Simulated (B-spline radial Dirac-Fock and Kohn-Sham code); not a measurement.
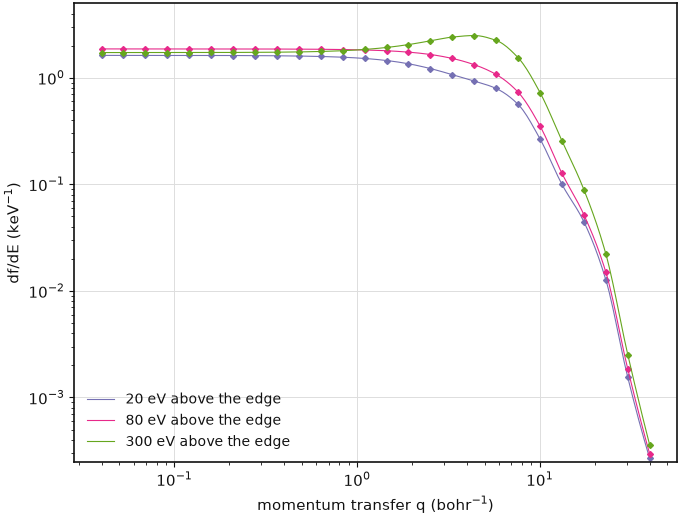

**Figure.** The generalised oscillator strength of one subshell against momentum transfer, at the energies in the key. Species: neutral berkelium, N4 (4d3/2) edge at 955.0 eV. The calculation used first Born approximation, a Dirac–Hartree–Slater potential with a Latter tail, continuum alone (no white lines) (a radial B-spline solver).

At 300 eV above the edge the optical limit (small q) is 1.72 keV⁻¹; the strength rises to 2.49 keV⁻¹ at q ≈ 4.4 bohr⁻¹ and has dropped to half near q ≈ 8.4 bohr⁻¹. At 20 eV above the edge the optical limit is 1.62 keV⁻¹.
